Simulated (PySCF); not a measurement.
**One shape, several levels: CaBr (SMILES [Ca][Br])**

Aim: a comparison of 6 runs (UB3LYP/6-31G*, UB3LYP/cc-pVTZ, UBHLYP/cc-pVTZ, UM06-L/cc-pVTZ, USVWN5/cc-pVTZ, USCS-MP2/cc-pVTZ) of CaBr. The job is set up through a Python script.

The results are computed with PySCF 2.14.0.

3 further runs of the same task are left out: 3 set aside as unsound or not needed.

## Step 1: The molecule

CaBr: 2 atoms, total charge 0, spin state doublet. As SMILES, `[Ca][Br]`. The shape comes from GFN2-xTB, which is rough for such elements, and wasn't checked as a minimum.

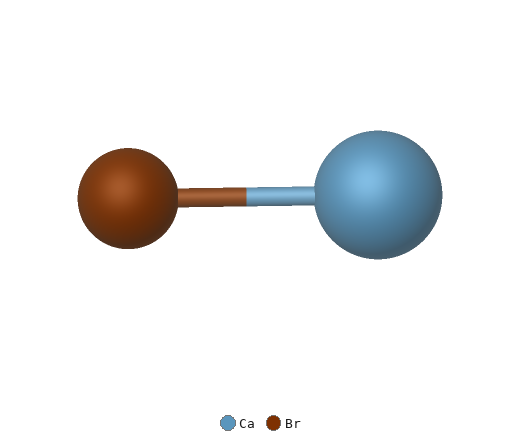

The structure, seen from a chosen angle (calcium blue, bromine brown).

## Step 2: A single-point energy at UB3LYP/6-31G(d) (spherical functions) (run 1)

File calc.py:

```python
# CaBr
from pyscf import gto, dft

mol = gto.M(
    atom='Ca 0.000000 0.000000 0.000000; Br 0.000000 0.000000 2.632710',
    verbose=4,
    max_memory=1860,
    spin=1,
    charge=0,
    basis='6-31g*',
)

mf = dft.UKS(mol)
mf.xc = 'b3lyp'
mf.conv_tol = 1e-10
mf.grids.level = 5
mf.kernel()
if not mf.converged:
    mf = mf.newton().run(mf.mo_coeff, mf.mo_occ)

etot = mf.e_tot
print('E = %.10f Eh' % etot)
```

On the command line:

```
$ OMP_NUM_THREADS=1 python calc.py
```

What it wrote:

```text
PySCF version 2.14.0

[INPUT] num. atoms = 2
[INPUT] num. electrons = 55
[INPUT] charge = 0
[INPUT] spin (= nelec alpha-beta = 2S) = 1
[INPUT] symmetry False subgroup None
[INPUT] Mole.unit = angstrom
[INPUT] Symbol           X                Y                Z      unit          X                Y                Z       unit  Magmom
[INPUT]  1 Ca     0.000000000000   0.000000000000   0.000000000000 AA    0.000000000000   0.000000000000   0.000000000000 Bohr   0.0
[INPUT]  2 Br     0.000000000000   0.000000000000   2.632710000000 AA    0.000000000000   0.000000000000   4.975100865404 Bohr   0.0

nuclear repulsion = 140.700664958921
number of shells = 22
number of NR pGTOs = 170
number of NR cGTOs = 54
basis = 6-31g*
ecp = {}

[... 34 lines left out ...]
WARN: HOMO -0.135630776155872 >= LUMO -0.135630776155873
[... 38 lines left out ...]
converged SCF energy = -3251.48307311248  <S^2> = 0.7502526  2S+1 = 2.0002526
E = -3251.4830731125 Eh
```

Run time: 3.9 s. Hardware: 1 thread of AMD EPYC 9R45 (Zen 5), shared host; peak memory 0.29 GiB.

## Step 3: The energy at UB3LYP/cc-pVTZ (run 2)

File run.py:

```python
from pyscf import gto, dft

mol = gto.Mole()
mol.atom = '''
Ca       0.000000       0.000000       0.000000
Br       0.000000       0.000000       2.632710
'''
mol.spin = 1
mol.max_memory = 1860
mol.charge = 0
mol.verbose = 3
mol.basis = 'cc-pvtz'
mol.build()

calc0 = dft.UKS(mol, xc='b3lyp')
calc0.conv_tol = 1e-10
calc0.grids.level = 5
calc0.kernel()
if not calc0.converged:
    calc0 = calc0.newton().run(calc0.mo_coeff, calc0.mo_occ)

e_final = calc0.e_tot
print(f'total energy: {e_final:.8f} hartree')
```

On the command line:

```
$ OMP_NUM_THREADS=1 python run.py
```

What it wrote:

```text
WARN: HOMO -0.137046618598504 >= LUMO -0.137046618598492

converged SCF energy = -3251.91279506961  <S^2> = 0.75016917  2S+1 = 2.0001692
total energy: -3251.91279507 hartree
```

Run time: 8.4 s. Hardware: 1 thread of AMD EPYC 9R45 (Zen 5), shared host; peak memory 0.41 GiB.

Runs 3 to 4 aren't shown in full; the table further down has their settings and results.

## Step 4: The energy at USVWN5/cc-pVTZ (run 5)

File input.py:

```python
# CaBr
from pyscf import gto, dft

mol = gto.M(
    atom='''
Ca       0.000000       0.000000       0.000000
Br       0.000000       0.000000       2.632710
''',
    charge=0,
    spin=1,
    verbose=3,
    basis='cc-pvtz',
    max_memory=1860,
)

mf = dft.UKS(mol)
mf.xc = 'svwn'
mf.conv_tol = 1e-10
mf.grids.level = 5
mf.kernel()
if not mf.converged:
    mf = mf.newton().run(mf.mo_coeff, mf.mo_occ)

energy = mf.e_tot
print('E = %.10f Eh' % energy)
```

On the command line:

```
$ OMP_NUM_THREADS=1 python input.py
```

What it wrote:

```text
converged SCF energy = -3246.48190884718  <S^2> = 0.75043004  2S+1 = 2.00043
E = -3246.4819088472 Eh
```

It took 5.4 s on 1 thread of AMD EPYC 9R45 (Zen 5), shared host; peak memory 0.27 GiB.

## Step 5: A single-point energy at USCS-MP2/cc-pVTZ (run 6)

File calc.py:

```python
from pyscf import gto, scf, mp

system = gto.Mole()
system.atom = [
    ('Ca', (0.000000, 0.000000, 0.000000)),
    ('Br', (0.000000, 0.000000, 2.632710)),
]
system.max_memory = 1860
system.spin = 1
system.verbose = 4
system.charge = 0
system.basis = 'cc-pvtz'
system.build()

mf = scf.UHF(system)
mf.conv_tol = 1e-10
mf.kernel()
if not mf.converged:
    mf = mf.newton().run(mf.mo_coeff, mf.mo_occ)

pt = mp.MP2(mf, frozen=14).run()
energy = mf.e_tot + 1.2 * pt.e_corr_os + pt.e_corr_ss / 3
print('E = %.10f Eh' % energy)
```

On the command line:

```
$ OMP_NUM_THREADS=1 python calc.py
```

What it wrote:

```text
PySCF version 2.14.0

[INPUT] num. atoms = 2
[INPUT] num. electrons = 55
[INPUT] charge = 0
[INPUT] spin (= nelec alpha-beta = 2S) = 1
[INPUT] symmetry False subgroup None
[INPUT] Mole.unit = angstrom
[INPUT] Symbol           X                Y                Z      unit          X                Y                Z       unit  Magmom
[INPUT]  1 Ca     0.000000000000   0.000000000000   0.000000000000 AA    0.000000000000   0.000000000000   0.000000000000 Bohr   0.0
[INPUT]  2 Br     0.000000000000   0.000000000000   2.632710000000 AA    0.000000000000   0.000000000000   4.975100865404 Bohr   0.0

nuclear repulsion = 140.700664958921
number of shells = 20
number of NR pGTOs = 210
number of NR cGTOs = 86
basis = cc-pvtz
ecp = {}

[... 73 lines left out ...]
converged SCF energy = -3249.3251321288  <S^2> = 0.75046529  2S+1 = 2.0004652
[... 1 line left out ...]
******** <class 'pyscf.mp.ump2.UMP2'> ********
nocc = (np.int64(14), np.int64(13)), nmo = (72, 72)
frozen orbitals 14
E(UMP2) = -3249.72146924162  E_corr = -0.396337112826612
E(SCS-UMP2) = -3249.69698652207  E_corr = -0.371854393270808
E_corr(same-spin) = -0.119711702447454
E_corr(oppo-spin) = -0.276625410379158
E = -3249.6969865221 Eh
```

Run time: 3.3 s. Hardware: 1 thread of AMD EPYC 9R45 (Zen 5), shared host; peak memory 0.2 GiB.

## Step 6: All runs side by side

```csv
run,level,integration grid,frozen core orbitals,energy (Eh),dipole moment (D) of the reference,HOMO energy (eV),LUMO energy (eV),wall time
1,UB3LYP/6-31G* (spherical functions),5,–,-3251.483073,5.05,-4.57,-2.84,3.9 s
2,UB3LYP/cc-pVTZ,5,–,-3251.912795,4.56,-4.38,-2.65,8.4 s
3,UBHLYP/cc-pVTZ,5,–,-3251.869697,4.62,-5.03,-1.96,9 s
4,UM06-L/cc-pVTZ,5,–,-3251.738898,4.17,-3.76,-1.81,46 s
5,USVWN5/cc-pVTZ,5,–,-3246.481909,4.47,-3.92,-3.15,5.4 s
6,USCS-MP2/cc-pVTZ,–,14,-3249.696987,4.08,-6.06,-0.11,3.3 s
```

## Step 7: What came out

| quantity | value |
| --- | --- |
| run 6: total energy | -3249.69699 Eh |
| run 6: dipole moment (Hartree–Fock density) | 4.08 D |
| run 6: HOMO energy (Hartree–Fock orbitals) (highest over α and β) | -6.06 eV |
| run 6: LUMO energy (Hartree–Fock orbitals) (lowest over α and β) | -0.11 eV |
| run 6: correlation energy (14 core orbitals frozen) | -371.9 mEh |
| run 6: ⟨S²⟩ of the reference determinant | 0.750 |

Over runs 1, 2, 3, 4, 5 the dipole moment (its size) runs from 4.17 D (UM06-L/cc-pVTZ) to 5.05 D (UB3LYP/6-31G*). The two ends differ in method and basis. Totals of different functionals can't be ranked against each other. All runs together took 76 s, the longest 46 s.
